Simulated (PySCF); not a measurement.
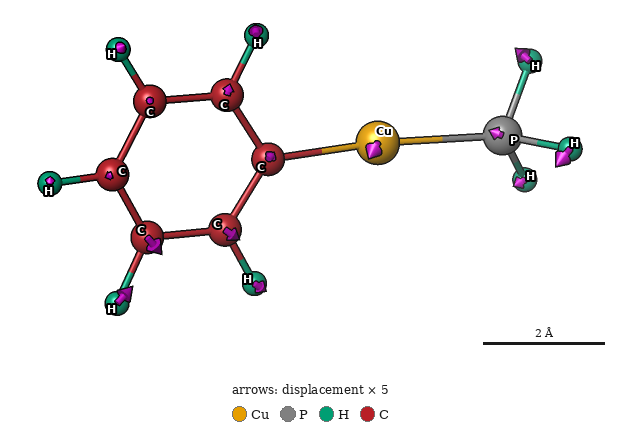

A relaxation of C₆H₈CuP. The starting structure is drawn; purple arrows show the displacements, 5 times their true length. The two geometries are superimposed by the best rigid fit.

A ball-and-stick model, seen at a tilt.

The start comes from GFN2-xTB. Its atoms were then displaced at random by about 0.03 Å.

All numbers below come from PySCF 2.14.0, density-fitted response routines, PBE0-D3(BJ)/def2-SVP geometry optimisation, gas phase. 

Describe the change and its energy.

After 9 geometry steps the energy has fallen by 15.9 kcal/mol. The atom that moves furthest after the best rigid fit is an H atom (0.10 Å). Largest moves by element: H 0.10 Å, C 0.09 Å, Cu 0.09 Å, P 0.05 Å. Near-neighbour distances that change, for instance: C–H 1.204 → 1.094 Å, C–Cu 2.005 → 1.912 Å, C–C 1.302 → 1.394 Å, C–C 1.371 → 1.409 Å. Among the angles between lasting bonds that change: H–P–H 92.7° → 97.7°, P–Cu–C 174.4° → 179.3°, C–C–H 124.1° → 119.9°.

Run time: the PBE0-D3(BJ)/def2-SVP geometry optimisation behind this (16 atoms in its input) took 2.7 min of wall time on one thread of Arm Neoverse V2, with a peak memory of 0.75 GiB. The host was shared with other jobs.
